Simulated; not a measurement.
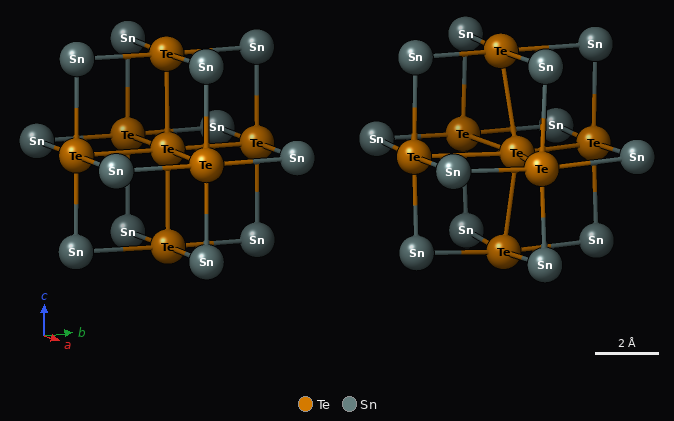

Two geometries of a defect cell of composition Te32Sn32, drawn at one scale. One is the start of a relaxation, the other its converged end. A ball-and-stick model of the atoms within 5.0 Å of the atom that moves most (axes of the cell of the calculation (origin shifted)), seen slightly off an axis.

The calculation used DFT, PBEsol, PAW, plane waves. (plane-wave cutoff 420 eV; k-point mesh 1 × 1 × 1; mesh shifted by (0.25, 0.25, 0.25); no spin polarisation; atoms relaxed in a fixed cell; force threshold 0.03 eV/Å; at most 80 steps)

Which geometry has the lower energy?

Answer. The right one is the relaxed one. The atoms of the start lie slightly off their symmetric places, so part of the fall in energy undoes that. A Te atom moves most: 0.46 Å along [3 2 −1]. Largest moves by element: Te 0.46 Å, Sn 0.22 Å. The lattice vectors keep their values. Some distances before and after: Te–Te 3.161 → 3.471 Å, Te–Te 3.164 → 2.892 Å, Te–Te 3.193 → 3.439 Å, Te–Te 3.107 → 2.887 Å. Among the angles between lasting bonds that change: Te–Te–Te 179.3° → 161.7°, Te–Te–Te 90.5° → 106.6°, Te–Te–Te 89.7° → 97.0°. The energy falls by 0.573 eV per cell of the calculation in 16 geometry steps. The largest force component goes from 0.54 to 0.021 eV/Å. The forces were under the threshold at step 5, but the run went on from there. Cost: 19 s on 1 × NVIDIA GB200 with 8 threads of Arm Neoverse-V2, peak memory 2.2 GiB.
